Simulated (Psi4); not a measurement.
Single-point calculation of C2H2

System: C2H2, SMILES C#C.
Method: DSD-PBEP86/def2-TZVPPD, RKS (Psi4 1.11).

The geometry comes from this level: PBE0-D4/def2-TZVP.

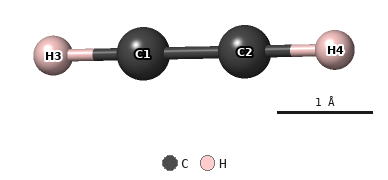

*The structure as given in the input (ball-and-stick view, seen at a tilt; atoms are numbered from 1 in the order of the input).*

Bond lengths as drawn: C–C 1.20 Å and C–H 1.06 Å.

### Summary

```tsv
quantity	value
outcome	converged
total energy	−77.213217 hartree
SCF energy	−77.047726 hartree
basis functions	108
HOMO	−10.30 eV
LUMO	1.53 eV
hardware	1 thread of Intel Xeon (Emerald Rapids), 12 GiB of memory available, shared host
wall time	11 s
peak memory	0.59 GiB
```

### The input (run_ase.py)
```python
import numpy as np
from ase.calculators.psi4 import Psi4
from ase import Atoms

mol = Atoms(['C', 'C', 'H', 'H'], positions=[
    [0.155500, -0.542100, 0.200400],
    [-0.155500, 0.542100, -0.200400],
    [0.432200, -1.506500, 0.556900],
    [-0.432200, 1.506500, -0.556900],
])
calc = Psi4(atoms=mol, method='dsd-pbep86', basis='def2-TZVPPD', memory='1600MB', num_threads=1, charge=0, multiplicity=1, label='calc', reference='rks')
calc.psi4.set_options({'puream': True, 'e_convergence': 1e-09, 'd_convergence': 1e-08, 'scf_type': 'pk', 'dft_radial_points': 99, 'dft_spherical_points': 590, 'num_frozen_docc': 2})
mol.calc = calc

print(f'energy: {mol.get_potential_energy():.6f} eV')
```

Run as:
```bash
python run_ase.py
```

### What the program printed
```
=> Loading Basis Set <=

    Name: DEF2-TZVPPD
    Role: ORBITAL
    Keyword: BASIS

         ---------------------------------------------------------
                                   SCF
                              RKS Reference
                        1 Threads,   1525 MiB Core
         ---------------------------------------------------------

  ==> Geometry <==

    Molecular point group: c1
    Full point group: S2

    Geometry (in Angstrom), charge = 0, multiplicity = 1:

       Center              X                  Y                   Z               Mass
    ------------   -----------------  -----------------  -----------------  -----------------
         C            0.155500000000    -0.542100000000     0.200400000000    12.000000000000
         C           -0.155500000000     0.542100000000    -0.200400000000    12.000000000000
         H            0.432200000000    -1.506500000000     0.556900000000     1.007825032230
         H           -0.432200000000     1.506500000000    -0.556900000000     1.007825032230

  Running in c1 symmetry.

  Rotational constants: A = 3316189197.51635  B =      1.18939  C =      1.18939 [cm^-1]
  Rotational constants: A = 99416851071647.25000  B =  35656.97404  C =  35656.97403 [MHz]
  Nuclear repulsion =   24.845404811350292

  Charge       = 0
  Multiplicity = 1
  Electrons    = 14
  Nalpha       = 7
  Nbeta        = 7

  ==> Algorithm <==

  SCF Algorithm Type is PK.
  DIIS enabled.
  MOM disabled.
  Fractional occupation disabled.
  Guess Type is SAD.
  Energy threshold   = 1.00e-09
  Density threshold  = 1.00e-08
  Integral threshold = 1.00e-12

  ==> Primary Basis <==

  Basis Set: DEF2-TZVPPD
    Blend: DEF2-TZVPPD
    Number of shells: 40
    Number of basis functions: 108
    Number of Cartesian functions: 122
    Spherical Harmonics?: true
    Max angular momentum: 3

  ==> DFT Potential <==

   => LibXC <=

    Version 7.1.2

   => Composite Functional: DSD-PBEP86 <=

    DSD-PBEP86 SCS Double Hybrid XC Functional (not dispersion corrected)

    Deriv               =              1
    GGA                 =           TRUE
    Meta                =          FALSE

    Exchange Hybrid     =           TRUE
    MP2 Hybrid          =           TRUE

   => Exchange Functionals <=

    0.2800     XC_GGA_X_PBE

   => Exact (HF) Exchange <=

    0.7200               HF

   => Correlation Functionals <=

    0.4400     XC_GGA_C_P86

   => MP2 Correlation <=

    MP2 SCS Hybrid      =           TRUE
    MP2 OS Alpha        =       0.510000
    MP2 SS Alpha        =       0.360000

   => LibXC Density Thresholds  <==

    XC_GGA_C_P86:  1.00E-15
    XC_GGA_X_PBE:  1.00E-15

   => Molecular Quadrature <=

    Radial Scheme          =       TREUTLER
    Pruning Scheme         =           NONE
    Nuclear Scheme         =       TREUTLER

    Blocking Scheme        =         OCTREE
    BS radius alpha        =              1
    Pruning alpha          =              1
    Radial Points          =             99
    Spherical Points       =            590
    Total Points           =         226726
    Total Blocks           =           1692
    Max Points             =            256
    Max Functions          =            108
    Weights Tolerance      =       1.00E-15

  ==> Integral Setup <==

  Using in-core PK algorithm.
   Calculation information:
      Number of atoms:                   4
      Number of AO shells:              40
      Number of primitives:             62
      Number of atomic orbitals:       122
      Number of basis functions:       108

      Integral cutoff                 1.00e-12
      Number of threads:                 1

  Performing in-core PK
  Using 34650882 doubles for integral storage.
  We computed 334810 shell quartets total.
  Whereas there are 336610 unique shell quartets.

  ==> DiskJK: Disk-Based J/K Matrices <==

    J tasked:                  Yes
    K tasked:                  Yes
    wK tasked:                  No
    Memory [MiB]:             1037
    Schwarz Cutoff:          1E-12

  Cached 14.3% of DFT collocation blocks in 0.095 [GiB].

  Minimum eigenvalue in the overlap matrix is 5.1334485224E-07.
  Reciprocal condition number of the overlap matrix is 6.4838386958E-08.
    Using symmetric orthogonalization.

  ==> Pre-Iterations <==

  SCF Guess: Superposition of Atomic Densities via on-the-fly atomic UHF (no occupation information).

   -------------------------
    Irrep   Nso     Nmo
   -------------------------
     A        108     108
   -------------------------
    Total     108     108
   -------------------------

  ==> Iterations <==

                        Total Energy        Delta E     RMS |[F,P]|

   @RKS iter SAD:   -76.22483690175626   -7.62248e+01   0.00000e+00
   @RKS iter   1:   -76.97135847766521   -7.46522e-01   3.65163e-03 ADIIS/DIIS
   @RKS iter   2:   -77.02626925014965   -5.49108e-02   1.90990e-03 ADIIS/DIIS
   @RKS iter   3:   -77.04765482372694   -2.13856e-02   8.98450e-05 DIIS
   @RKS iter   4:   -77.04772476091600   -6.99372e-05   8.37071e-06 DIIS
   @RKS iter   5:   -77.04772558035636   -8.19440e-07   9.88917e-07 DIIS
   @RKS iter   6:   -77.04772559284649   -1.24901e-08   1.73637e-07 DIIS
   @RKS iter   7:   -77.04772559326841   -4.21920e-10   2.34738e-08 DIIS
   @RKS iter   8:   -77.04772559327607   -7.65965e-12   3.08366e-09 DIIS
  Energy and wave function converged.

  ==> Post-Iterations <==

   Electrons on quadrature grid:
      Ntotal   =   14.0000000012 ; deviation = 1.156e-09

    Orbital Energies [Eh]
    ---------------------

    Doubly Occupied:

       1A    -10.869183     2A    -10.865661     3A     -0.941474
       4A     -0.702112     5A     -0.621314     6A     -0.378373
       7A     -0.378373

    Virtual:

       8A      0.056248     9A      0.073739    10A      0.101131
      11A      0.101131    12A      0.131113    13A      0.191071
      14A      0.199999    15A      0.199999    16A      0.247708
      17A      0.247708    18A      0.269138    19A      0.274945
      20A      0.274945    21A      0.298411    22A      0.348191
      23A      0.348988    24A      0.348988    25A      0.361844
      26A      0.379197    27A      0.379197    28A      0.379993
      29A      0.379993    30A      0.522022    31A      0.522022
      32A      0.542952    33A      0.594073    34A      0.686282
      35A      0.708306    36A      0.710489    37A      0.710489
      38A      0.805899    39A      0.881013    40A      0.881013
      41A      0.938860    42A      0.938860    43A      0.962458
      44A      1.107569    45A      1.107569    46A      1.131378
      47A      1.158004    48A      1.158004    49A      1.439552
      50A      1.439552    51A      1.492278    52A      1.589450
      53A      1.670024    54A      1.670024    55A      1.742344
      56A      1.777127    57A      1.777127    58A      1.903835
      59A      1.964585    60A      2.150463    61A      2.150463
      62A      2.321540    63A      2.512999    64A      2.621906
      65A      2.621906    66A      2.705557    67A      2.705557
      68A      2.754978    69A      3.016365    70A      3.016365
      71A      3.127108    72A      3.127108    73A      3.194623
      74A      3.194623    75A      3.217282    76A      3.217282
      77A      3.222428    78A      3.222932    79A      3.222932
      80A      3.248291    81A      3.383016    82A      3.424923
      83A      3.424923    84A      3.427552    85A      3.427552
      86A      3.798347    87A      3.798347    88A      3.926453
      89A      4.181967    90A      4.181967    91A      4.252467
      92A      4.252467    93A      4.407613    94A      4.407613
      95A      4.430569    96A      4.748020    97A      4.829448
      98A      4.829448    99A      5.401176   100A      5.614517
     101A      5.624719   102A      5.624719   103A      5.674099
     104A      5.674099   105A      6.426469   106A      6.742551
     107A     24.112903   108A     24.570834

    Final Occupation by Irrep:
              A
    DOCC [     7 ]
    NA   [     7 ]
    NB   [     7 ]

  @RKS Final Energy:   -77.04772559327607

   => Energetics <=

    Nuclear Repulsion Energy =             24.8454048113502921
    One-Electron Energy =                -151.9290381442044691
    Two-Electron Energy =                  53.3088373685663512
    DFT Exchange-Correlation Energy =      -3.2729296289882317
    Empirical Dispersion Energy =           0.0000000000000000
    VV10 Nonlocal Energy =                  0.0000000000000000
    Total Energy =                        -77.0477255932760556

Computation Completed

Properties will be evaluated at   0.000000,   0.000000,   0.000000 [a0]

Properties computed using the SCF density matrix

 Multipole Moments:

 ------------------------------------------------------------------------------------
     Multipole            Electronic (a.u.)      Nuclear  (a.u.)        Total (a.u.)
 ------------------------------------------------------------------------------------

 L = 1.  Multiply by 2.5417464519 to convert [e a0] to [Debye]
 Dipole X            :         -0.0000000            0.0000000           -0.0000000
 Dipole Y            :          0.0000000            0.0000000            0.0000000
 Dipole Z            :         -0.0000000            0.0000000           -0.0000000
 Magnitude           :                                                    0.0000000

 ------------------------------------------------------------------------------------

	total time  =         10 seconds =       0.17 minutes

   => Loading Basis Set <=

    Name: (DEF2-TZVPPD AUX)
    Role: RIFIT
    Keyword: DF_BASIS_MP2

	 --------------------------------------------------------
	                          DF-MP2
	      2nd-Order Density-Fitted Moller-Plesset Theory
	              RMP2 Wavefunction,   1 Threads

	 --------------------------------------------------------

   => Auxiliary Basis Set <=

  Basis Set: (DEF2-TZVPPD AUX)
    Blend: DEF2-TZVPPD-RI
    Number of shells: 78
    Number of basis functions: 262
    Number of Cartesian functions: 320
    Spherical Harmonics?: true
    Max angular momentum: 4

	 --------------------------------------------------------
	                 NBF =   108, NAUX =   262
	 --------------------------------------------------------
	   CLASS    FOCC     OCC    AOCC    AVIR     VIR    FVIR
	   PAIRS       2       7       5     101     101       0
	 --------------------------------------------------------

	-----------------------------------------------------------
	 ==================> DF-MP2 Energies <====================
	-----------------------------------------------------------
	 Reference Energy          =     -77.0477255932760698 [Eh]
	 Singles Energy            =      -0.0000000000000000 [Eh]
	 Same-Spin Energy          =      -0.0811937961445565 [Eh]
	 Opposite-Spin Energy      =      -0.2671787155357419 [Eh]
	 Correlation Energy        =      -0.3483725116802984 [Eh]
	 Total Energy              =     -77.3960981049563657 [Eh]
	-----------------------------------------------------------
	 ================> DF-SCS-MP2 Energies <==================
	-----------------------------------------------------------
	 SCS Same-Spin Scale       =       0.3600000000000000 [-]
	 SCS Opposite-Spin Scale   =       0.5100000000000000 [-]
	 SCS Same-Spin Energy      =      -0.0292297666120403 [Eh]
	 SCS Opposite-Spin Energy  =      -0.1362611449232284 [Eh]
	 SCS Correlation Energy    =      -0.3476790573577425 [Eh]
	 SCS Total Energy          =     -77.3954046506338074 [Eh]
	-----------------------------------------------------------

    DSD-PBEP86 Energy Summary
    -------------------------
    DFT Reference Energy                  =   -77.0477255932760698
    Scaled MP2 Correlation                =    -0.1654909115352687
    @Final double-hybrid DFT total energy =   -77.2132165048113421

	total time  =          0 seconds =       0.00 minutes
```

### Standard output
```
energy: -2101.078640 eV
```

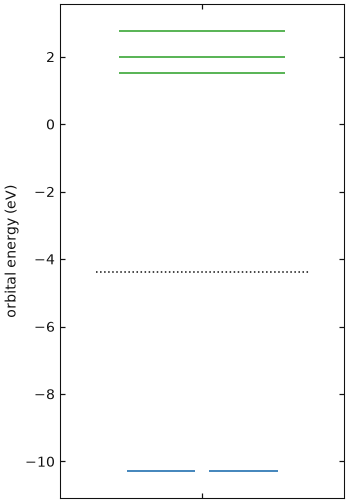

*Orbital energies near the frontier; the dotted line parts filled from empty levels, and levels within 0.02 eV of each other stand side by side.*

Highest filled −10.30 eV, lowest empty 1.53 eV, 11.83 eV apart.
